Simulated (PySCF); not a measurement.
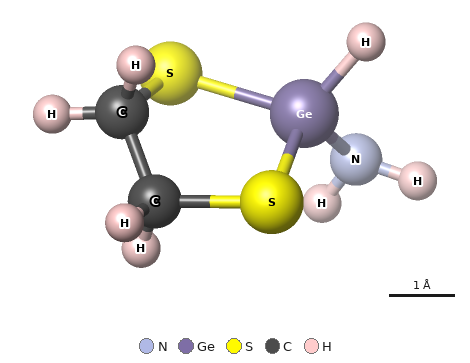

*The structure as given in the input (ball-and-stick view, seen at an oblique angle). Sticks mark near contacts.*

Bond lengths as drawn: C–C 1.51 Å, C–H 1.09 Å, C–S 1.83 Å, Ge–H 1.52 Å, Ge–N 1.82 Å, Ge–S 2.22 to 2.26 Å and H–N 1.01 Å.

## Run report: C2H7GeNS2, NMR shielding calculation

C2H7GeNS2, SMILES [NH2][GeH]1[S]CC[S]1, computed with GIAO PBE0/pcSseg-1 NMR shielding, non-relativistic, gas phase (PySCF 2.14.0).

The geometry comes from this level: GFN2-xTB. Figures and captions count atoms from 1; the log counts them from 0 in places.

What the program printed:
```
coarse grid: 52832 points
cycle   1  E = -3007.5704851998  dE = -3.866e-02  |g| = 9.728e-01  |ddm| = 3.520e+00
cycle   2  E = -3007.4993089294  dE =  7.118e-02  |g| = 1.128e+00  |ddm| = 1.310e+00
cycle   3  E = -3007.6606877117  dE = -1.614e-01  |g| = 1.354e-01  |ddm| = 8.632e-01
cycle   4  E = -3007.6642853843  dE = -3.598e-03  |g| = 5.583e-02  |ddm| = 1.634e-01
cycle   5  E = -3007.6648979426  dE = -6.126e-04  |g| = 9.877e-03  |ddm| = 5.224e-02
cycle   6  E = -3007.6649216243  dE = -2.368e-05  |g| = 2.799e-03  |ddm| = 1.570e-02
cycle   7  E = -3007.6649238778  dE = -2.253e-06  |g| = 5.326e-04  |ddm| = 4.064e-03
final grid: 107544 points
cycle   8  E = -3007.6649634754  dE = -1.456e-08  |g| = 6.234e-04  |ddm| = 1.730e-03
cycle   9  E = -3007.6649633787  dE =  9.665e-08  |g| = 8.709e-04  |ddm| = 1.477e-03
cycle  10  E = -3007.6649635753  dE = -1.966e-07  |g| = 7.347e-05  |ddm| = 9.166e-04
cycle  11  E = -3007.6649635767  dE = -1.405e-09  |g| = 1.233e-05  |ddm| = 9.525e-05
cycle  12  E = -3007.6649635768  dE = -3.092e-11  |g| = 3.274e-06  |ddm| = 1.664e-05
```

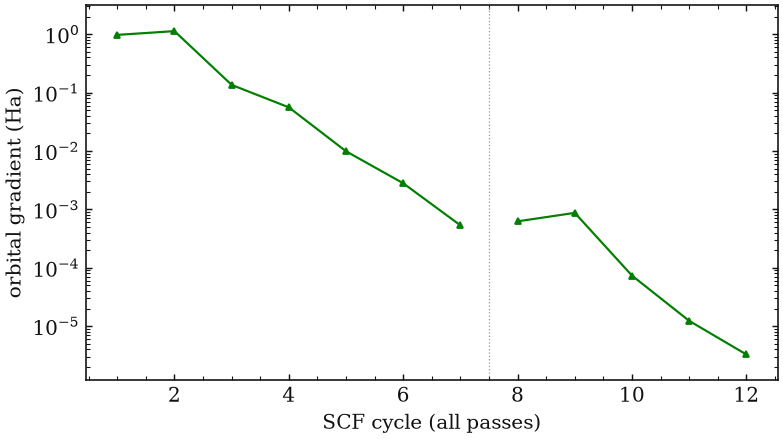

*Convergence of the self-consistent field: orbital gradient against the SCF cycle. The dotted line marks the change from a coarse to the final integration grid.*

The first 7 cycles use a coarse grid, the final grid takes over at cycle 8, and the field converges after 12 cycles in all.

```
converged SCF energy = -3007.6649635768

GIAO shielding tensors (ppm)
atom      isotropic    diamagn.    paramagn.     s11        s22        s33       span
  0 N      231.965     319.534     -87.569    206.603    236.458    252.834     46.231
  1 Ge    1217.272    2756.436   -1539.164   1074.025   1269.758   1308.033    234.008
  2 S      566.496    1057.329    -490.833    468.811    544.918    685.760    216.949
  3 C      145.657     249.783    -104.126    115.595    152.431    168.946     53.351
  4 C      144.249     250.132    -105.884    111.153    152.738    168.856     57.703
  5 S      608.903    1056.984    -448.081    501.866    537.733    787.111    285.244
  6 H       30.982      32.083      -1.101     23.032     27.940     41.973     18.940
  7 H       30.872      29.907       0.964     22.946     26.148     43.521     20.575
  8 H       25.312      27.867      -2.555     17.938     19.851     38.147     20.209
  9 H       28.637      29.312      -0.675     21.627     26.657     37.627     16.000
 10 H       29.014      30.573      -1.559     23.433     26.513     37.097     13.664
 11 H       29.203      30.014      -0.811     23.211     26.618     37.780     14.570
 12 H       28.646      29.279      -0.633     21.561     26.678     37.700     16.140
```

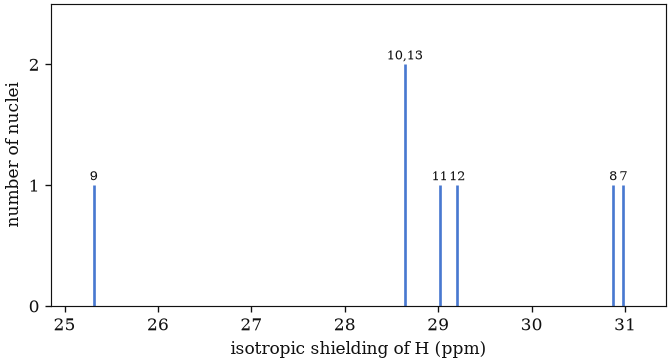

*Isotropic shieldings of the hydrogen nuclei in this fixed geometry, labelled by atom number; shielding grows to the right, so chemical shift grows to the left.*

The least shielded is H9 (25.3 ppm), the most shielded H7 (31.0 ppm).

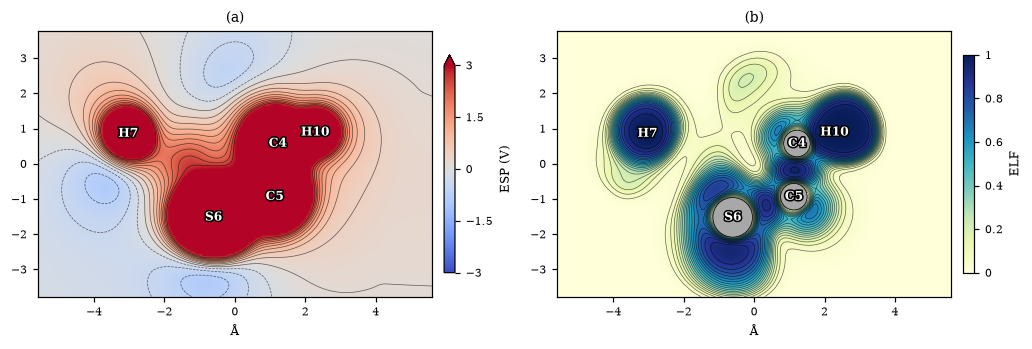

*(a) electrostatic potential; (b) electron localisation function on the plane of atoms C5, C4 and H10. Grey discs, where drawn, cover atomic cores.*

C–C (1.51 Å): the ELF peaks at about 0.95 between the atoms, which marks a covalent bond.

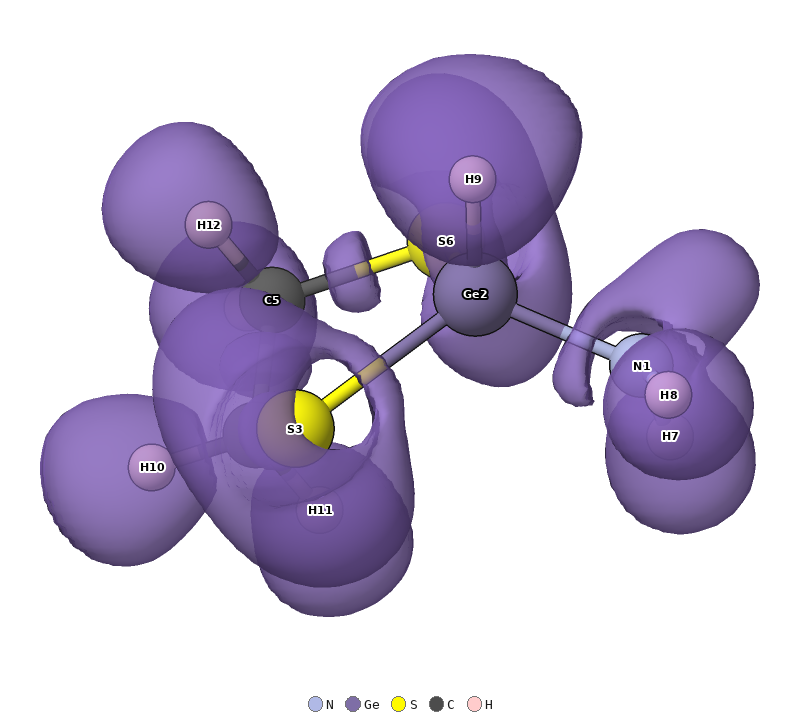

*Isosurface of the electron localisation function at 0.8 (purple), seen at an oblique angle. Only the valence region is drawn (cores and ρ < 0.01 e/Å³ removed).*

Values along the shortest contacts: C–C (1.51 Å): the ELF peaks at about 0.95 between the atoms (localised, shared-pair bonding). Ge–N (1.82 Å): the ELF peaks at about 0.90 in the valence shell of N, 0.7 Å from its nucleus, and is about 0.50 at the midpoint.

This output came from the following input.

Input file:
```
{"job": {"kind": "nmr", "xc": "PBE0", "basis": "pcSseg-1"}, "charge": 0, "multiplicity": 1}
N      2.713589     0.213573    -0.079612
Ge     1.159083    -0.438253     0.594417
S     -0.256032    -1.521864    -0.793019
C     -1.475032    -0.156510    -0.850321
C     -1.683019     0.483306     0.504492
S     -0.152002     1.273027     1.133018
H      2.651012     0.944794    -0.774859
H      3.407577    -0.458056    -0.373172
H      1.604777    -1.344711     1.732401
H     -2.402765    -0.609204    -1.199851
H     -1.134709     0.577831    -1.581160
H     -2.020831    -0.250029     1.236889
H     -2.416037     1.286582     0.433047
```

The first line tells a small driver script what to run in PySCF; the rest is the geometry in Å.

Launch command:
```bash
OMP_NUM_THREADS=1 python <driver script> task.json out
```

Summary:

```json
{"quantity": "outcome", "value": "converged"}
{"quantity": "total energy", "value": "−3007.664964 hartree"}
{"quantity": "HOMO", "value": "−6.84 eV"}
{"quantity": "LUMO", "value": "−0.19 eV"}
{"quantity": "dipole moment", "value": "1.21 D"}
{"quantity": "isotropic shielding, N", "value": "232.0 ppm"}
{"quantity": "isotropic shielding, Ge", "value": "1217.3 ppm"}
{"quantity": "isotropic shielding, S", "value": "566.5 to 608.9 ppm"}
{"quantity": "isotropic shielding, C", "value": "144.2 to 145.7 ppm"}
{"quantity": "isotropic shielding, H", "value": "25.3 to 31.0 ppm"}
{"quantity": "hardware", "value": "1 CPU thread, shared host"}
{"quantity": "wall time", "value": "49 s"}
{"quantity": "peak memory", "value": "0.75 GiB"}
```

Notes:

Spin–orbit coupling is left out, which matters for the heavy atoms.

Hardware: one thread of Arm Neoverse N1. The machine was shared with other jobs.
